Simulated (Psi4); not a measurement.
# Run report: MgNH3, excited-state calculation

MgNH3, computed with TDDFT (B3LYP)/def2-SVP, RKS (Psi4 1.11).

The geometry comes from this level: PBE0-D4/def2-TZVP.

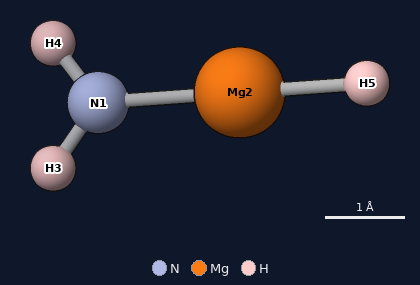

Fig. 1: The structure (ball-and-stick view, seen at a tilt; atoms are numbered from 1 in the order of the input). Sticks mark near contacts. Bond lengths as drawn: H–Mg 1.70 Å, H–N 1.01 Å and Mg–N 1.89 Å.

Key numbers:

```csv
quantity,value
outcome,converged
total energy,−256.540885 hartree
basis functions,47
HOMO,−5.89 eV
LUMO,−0.58 eV
dipole moment,1.07 D
lowest excitation,4.27 eV
hardware,"1 thread of Intel Xeon (Sapphire Rapids), 16 GiB of memory available, shared host"
wall time,18 s
peak memory,0.56 GiB
```

The input (run.py):
```python
import psi4

psi4.set_memory(1600000000)
psi4.set_num_threads(1)
psi4.core.set_output_file('output.dat', False)

geom = psi4.geometry("""
0 1
N     -0.186700    -0.836100     0.120700
Mg     0.247800     0.979200    -0.164300
H     -0.873300    -1.376600    -0.384500
H      0.223400    -1.451800     0.807300
H      0.638700     2.611700    -0.420500
symmetry c1
""")

options = {'basis': 'def2-SVP', 'reference': 'rks', 'puream': True, 'scf_type': 'pk', 'dft_radial_points': 99, 'dft_spherical_points': 590, 'd_convergence': 1e-06, 'e_convergence': 1e-06, 'save_jk': True}
psi4.set_options(options)

from psi4.driver.procrouting.response.scf_response import tdscf_excitations
result, w = psi4.energy('B3LYP', return_wfn=True)
states = tdscf_excitations(w, states=4, tda=False)
for k, s in enumerate(states, 1):
    print(f"root {k}: {s['EXCITATION ENERGY'] * 27.211386:.4f} eV  f = {s['OSCILLATOR STRENGTH (LEN)']:.4f}  {s['SYMMETRY']}")
print(f'total energy {result:.8f} hartree = {result * 27.211386:.5f} eV')
for k, v in sorted(psi4.core.scalar_variables().items()):
    print(f'{k:45s} {v:18.10f}')
```

Launched with:
```bash
python run.py
```

Log:
```
=> Loading Basis Set <=

    Name: DEF2-SVP
    Role: ORBITAL
    Keyword: BASIS

         ---------------------------------------------------------
                                   SCF
                              RKS Reference
                        1 Threads,   1525 MiB Core
         ---------------------------------------------------------

  ==> Geometry <==

    Molecular point group: c1
    Full point group: C1

    Geometry (in Angstrom), charge = 0, multiplicity = 1:

       Center              X                  Y                   Z               Mass
    ------------   -----------------  -----------------  -----------------  -----------------
         N           -0.267599855650    -1.117966339373     0.175519949121    14.003074004430
         MG           0.166900144350     0.697333660627    -0.109480050879    23.985041697000
         H           -0.954199855650    -1.658466339373    -0.329680050879     1.007825032230
         H            0.142500144350    -1.733666339373     0.862119949121     1.007825032230
         H            0.557800144350     2.329833660627    -0.365680050879     1.007825032230

  Running in c1 symmetry.

  Rotational constants: A =     12.72579  B =      0.38534  C =      0.37402 [cm^-1]
  Rotational constants: A = 381509.73385  B =  11552.34085  C =  11212.81033 [MHz]
  Nuclear repulsion =   41.079150842201919

  Charge       = 0
  Multiplicity = 1
  Electrons    = 22
  Nalpha       = 11
  Nbeta        = 11

  ==> Algorithm <==

  SCF Algorithm Type is PK.
  DIIS enabled.
  MOM disabled.
  Fractional occupation disabled.
  Guess Type is SAD.
  Energy threshold   = 1.00e-06
  Density threshold  = 1.00e-06
  Integral threshold = 1.00e-12

  ==> Primary Basis <==

  Basis Set: DEF2-SVP
    Blend: DEF2-SVP
    Number of shells: 23
    Number of basis functions: 47
    Number of Cartesian functions: 49
    Spherical Harmonics?: true
    Max angular momentum: 2

  ==> DFT Potential <==

   => LibXC <=

    Version 7.1.2

   => Composite Functional: B3LYP <=

    B3LYP Hyb-GGA Exchange-Correlation Functional

    Deriv               =              1
    GGA                 =           TRUE
    Meta                =          FALSE

    Exchange Hybrid     =           TRUE
    MP2 Hybrid          =          FALSE

   => Exchange Functionals <=

    0.0800   Slater exchange
    0.7200         Becke 88

   => Exact (HF) Exchange <=

    0.2000               HF

   => Correlation Functionals <=

    0.1900   Vosko, Wilk & Nusair (VWN5_RPA)
    0.8100   Lee, Yang & Parr

   => LibXC Density Thresholds  <==

    XC_HYB_GGA_XC_B3LYP:  1.00E-15

   => Molecular Quadrature <=

    Radial Scheme          =       TREUTLER
    Pruning Scheme         =           NONE
    Nuclear Scheme         =       TREUTLER

    Blocking Scheme        =         OCTREE
    BS radius alpha        =              1
    Pruning alpha          =              1
    Radial Points          =             99
    Spherical Points       =            590
    Total Points           =         280220
    Total Blocks           =           2061
    Max Points             =            256
    Max Functions          =             47
    Weights Tolerance      =       1.00E-15

  ==> Integral Setup <==

  Using in-core PK algorithm.
   Calculation information:
      Number of atoms:                   5
      Number of AO shells:              23
      Number of primitives:             45
      Number of atomic orbitals:        49
      Number of basis functions:        47

      Integral cutoff                 1.00e-12
      Number of threads:                 1

  Performing in-core PK
  Using 1273512 doubles for integral storage.
  We computed 37383 shell quartets total.
  Whereas there are 38226 unique shell quartets.

  ==> DiskJK: Disk-Based J/K Matrices <==

    J tasked:                  Yes
    K tasked:                  Yes
    wK tasked:                  No
    Memory [MiB]:              818
    Schwarz Cutoff:          1E-12

  Cached 100.0% of DFT collocation blocks in 0.318 [GiB].

  Minimum eigenvalue in the overlap matrix is 1.0589558326E-02.
  Reciprocal condition number of the overlap matrix is 2.2134775577E-03.
    Using symmetric orthogonalization.

  ==> Pre-Iterations <==

  SCF Guess: Superposition of Atomic Densities via on-the-fly atomic UHF (no occupation information).

   -------------------------
    Irrep   Nso     Nmo
   -------------------------
     A         47      47
   -------------------------
    Total      47      47
   -------------------------

  ==> Iterations <==

                        Total Energy        Delta E     RMS |[F,P]|

   @RKS iter SAD:  -255.94556581369156   -2.55946e+02   0.00000e+00
   @RKS iter   1:  -256.16932956828026   -2.23764e-01   1.89150e-02 ADIIS/DIIS
   @RKS iter   2:  -254.56639898005787    1.60293e+00   3.44886e-02 ADIIS/DIIS
   @RKS iter   3:  -256.52881585900371   -1.96242e+00   2.10495e-03 ADIIS/DIIS
   @RKS iter   4:  -256.53977332923824   -1.09575e-02   7.16159e-04 ADIIS/DIIS
   @RKS iter   5:  -256.54085785515014   -1.08453e-03   1.46551e-04 ADIIS/DIIS
   @RKS iter   6:  -256.54088333085815   -2.54757e-05   4.02581e-05 DIIS
   @RKS iter   7:  -256.54088524106027   -1.91020e-06   1.10269e-05 DIIS
   @RKS iter   8:  -256.54088536871672   -1.27656e-07   2.05081e-06 DIIS
   @RKS iter   9:  -256.54088537346991   -4.75319e-09   9.54259e-08 DIIS
  Energy and wave function converged.

  ==> Post-Iterations <==

   Electrons on quadrature grid:
      Ntotal   =   21.9999999236 ; deviation = -7.638e-08

    Orbital Energies [Eh]
    ---------------------

    Doubly Occupied:

       1A    -46.814986     2A    -14.264207     3A     -3.104637
       4A     -1.854032     5A     -1.852443     6A     -1.845392
       7A     -0.770157     8A     -0.432728     9A     -0.345780
      10A     -0.274289    11A     -0.216618

    Virtual:

      12A     -0.021388    13A     -0.011713    14A      0.002468
      15A      0.077284    16A      0.091426    17A      0.148024
      18A      0.162340    19A      0.170727    20A      0.184315
      21A      0.189609    22A      0.206700    23A      0.280906
      24A      0.290037    25A      0.359674    26A      0.490762
      27A      0.658297    28A      0.686517    29A      0.715994
      30A      0.880024    31A      0.892770    32A      0.946875
      33A      1.132163    34A      1.335994    35A      1.540264
      36A      1.586736    37A      1.616531    38A      1.635957
      39A      1.757019    40A      1.918712    41A      2.153035
      42A      2.178376    43A      2.524423    44A      2.612294
      45A      2.776992    46A      3.107122    47A      3.392050

    Final Occupation by Irrep:
              A
    DOCC [    11 ]
    NA   [    11 ]
    NB   [    11 ]

  @RKS Final Energy:  -256.54088537346991

   => Energetics <=

    Nuclear Repulsion Energy =             41.0791508422019191
    One-Electron Energy =                -437.5094488217931143
    Two-Electron Energy =                 159.7032115607345304
    DFT Exchange-Correlation Energy =     -19.8137989546132047
    Empirical Dispersion Energy =           0.0000000000000000
    VV10 Nonlocal Energy =                  0.0000000000000000
    Total Energy =                       -256.5408853734699051

Computation Completed

Properties will be evaluated at   0.000000,   0.000000,   0.000000 [a0]

Properties computed using the SCF density matrix

 Multipole Moments:

 ------------------------------------------------------------------------------------
     Multipole            Electronic (a.u.)      Nuclear  (a.u.)        Total (a.u.)
 ------------------------------------------------------------------------------------

 L = 1.  Multiply by 2.5417464519 to convert [e a0] to [Debye]
 Dipole X            :          0.1381480           -0.2348870           -0.0967390
 Dipole Y            :          0.5787452           -0.9827700           -0.4040247
 Dipole Z            :         -0.0909803            0.1542751            0.0632948
 Magnitude           :                                                    0.4202388

 ------------------------------------------------------------------------------------

	total time  =          6 seconds =       0.10 minutes

******************************************************************************************
**********                               WARNING                                **********
**********       The names of excited state variables changed between 1.5       **********
**********     and 1.6. For a quick solution, remove the symmetry specifier     **********
**********   from the variable name. For full details, see 'Notes on Psivars'   **********
**********                        in the documentation.                         **********
******************************************************************************************

         ---------------------------------------------------------
                         TDSCF excitation energies
         ---------------------------------------------------------

  ==> Options <==

     Residual threshold  : 1.0000e-04
     Initial guess       : denominators
     Reference           : RHF
     Solver type         : RPA (Hamiltonian)

  ==> Requested Excitations <==

      4 singlet states with A symmetry

  ==> Seeking the lowest 4 singlet states with A symmetry

                        Generalized Hamiltonian Solver

  ==> Options <==

    Max number of iterations        = 60
    Eigenvector tolerance           = 1.0000e-04
    Max number of expansion vectors = 800

  => Iterations <=
                              Max[D[value]]     Max[|R|]   # vectors
  HamiltonianSolver iter   1:   2.31143e-01  2.13737e-01     16
  HamiltonianSolver iter   2:   1.31737e-02  4.06649e-02     24
  HamiltonianSolver iter   3:   3.67025e-04  8.70710e-03     32
  HamiltonianSolver iter   4:   1.17371e-05  1.79700e-03     40
  HamiltonianSolver iter   5:   4.28250e-07  3.99306e-04     46
  HamiltonianSolver iter   6:   1.82481e-08  9.70765e-05     50      Converged

******************************************************************************************
**********                               WARNING                                **********
**********  Length-gauge rotatory strengths are **NOT** gauge-origin invariant  **********
******************************************************************************************

                                    Excitation Energy         Total Energy        Oscillator Strength             Rotatory Strength
     #   Sym: GS->ES (Trans)        au              eV              au          au (length)    au (velocity)    au (length)    au (velocity)
    ---- -------------------- --------------- --------------- --------------- --------------- --------------- --------------- ---------------
     1        A->A (1 A)       0.15676         4.26577        -256.38412       0.0671          0.0914          0.0000          0.0000
     2        A->A (1 A)       0.16473         4.48266        -256.37615       0.0000          0.0000         -0.0000         -0.0000
     3        A->A (1 A)       0.19754         5.37539        -256.34334       0.0406          0.0220         -0.0000         -0.0000
     4        A->A (1 A)       0.22954         6.24612        -256.31134       0.1358          0.1341          0.0000          0.0000

Contributing excitations and de-excitations
Only contributions with abs(coeff) > 1.00e-01 will be printed:

Excited State    1 (1 A):   0.15676 au   290.65 nm f = 0.0671
  Sums of squares: Xssq =  1.001072e+00; Yssq =  1.072304e-03; Xssq - Yssq =  1.000000e+00
     11a  ->  12a     0.997176 (99.436%)

Excited State    2 (1 A):   0.16473 au   276.59 nm f = 0.0000
  Sums of squares: Xssq =  1.000048e+00; Yssq =  4.847769e-05; Xssq - Yssq =  1.000000e+00
     11a  ->  13a     0.998551 (99.711%)

Excited State    3 (1 A):   0.19754 au   230.65 nm f = 0.0406
  Sums of squares: Xssq =  1.005009e+00; Yssq =  5.008523e-03; Xssq - Yssq =  1.000000e+00
      9a  ->  12a     0.112574 ( 1.267%)
     10a  ->  12a     0.165773 ( 2.748%)
     11a  ->  14a    -0.975151 (95.092%)

Excited State    4 (1 A):   0.22954 au   198.50 nm f = 0.1358
  Sums of squares: Xssq =  1.001372e+00; Yssq =  1.371504e-03; Xssq - Yssq =  1.000000e+00
     10a  ->  13a    -0.994597 (98.922%)

******************************************************************************************
**********                               WARNING                                **********
**********       The names of excited state variables changed between 1.5       **********
**********     and 1.6. For a quick solution, remove the symmetry specifier     **********
**********   from the variable name. For full details, see 'Notes on Psivars'   **********
**********                        in the documentation.                         **********
******************************************************************************************
```

Standard output:
```
root 1: 4.2658 eV  f = 0.0671  A
root 2: 4.4827 eV  f = 0.0000  A
root 3: 5.3754 eV  f = 0.0406  A
root 4: 6.2461 eV  f = 0.1358  A
total energy -256.54088537 hartree = -6980.83306 eV
CURRENT ENERGY                                   -256.5408853735
CURRENT REFERENCE ENERGY                         -256.5408853735
DD SOLVATION ENERGY                                 0.0000000000
DFT FUNCTIONAL TOTAL ENERGY                      -256.5408853735
DFT TOTAL ENERGY                                 -256.5408853735
DFT VV10 ENERGY                                     0.0000000000
DFT XC ENERGY                                     -19.8137989546
GRID ELECTRONS ALPHA                               10.9999999618
GRID ELECTRONS BETA                                10.9999999618
GRID ELECTRONS TOTAL                               21.9999999236
NUCLEAR REPULSION ENERGY                           41.0791508422
ONE-ELECTRON ENERGY                              -437.5094488218
PCM POLARIZATION ENERGY                             0.0000000000
PE ENERGY                                           0.0000000000
SCF ITERATION ENERGY                             -256.5408853735
SCF ITERATIONS                                      9.0000000000
SCF TOTAL ENERGY                                 -256.5408853735
TWO-ELECTRON ENERGY                               159.7032115607
XC GRID RADIAL POINTS                              99.0000000000
XC GRID SPHERICAL POINTS                          590.0000000000
XC GRID TOTAL POINTS                           280220.0000000000
```

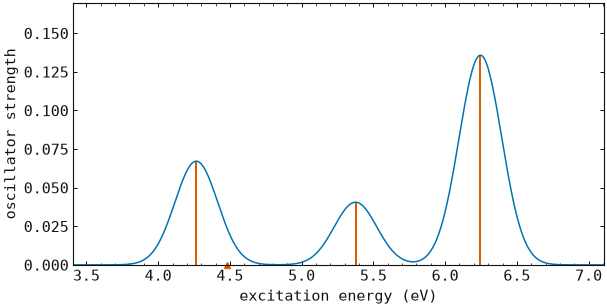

Fig. 2: Computed excitations as sticks (degenerate states added up, dark ones marked on the axis), with a Gaussian envelope of 0.35 eV full width at half maximum, scaled to the tallest. Of the 4 states the lowest lies at 4.27 eV (f = 0.067); the strongest line is at 6.25 eV, or 198 nm (f = 0.136).

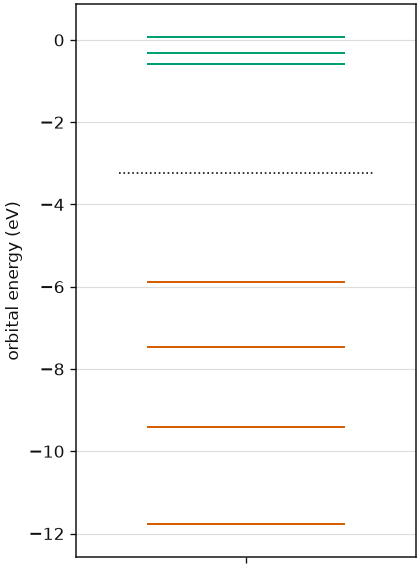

Fig. 3: Orbital energies near the frontier; the dotted line parts filled from empty levels, and levels within 0.02 eV of each other stand side by side. Highest filled −5.89 eV, lowest empty −0.58 eV, 5.31 eV apart.
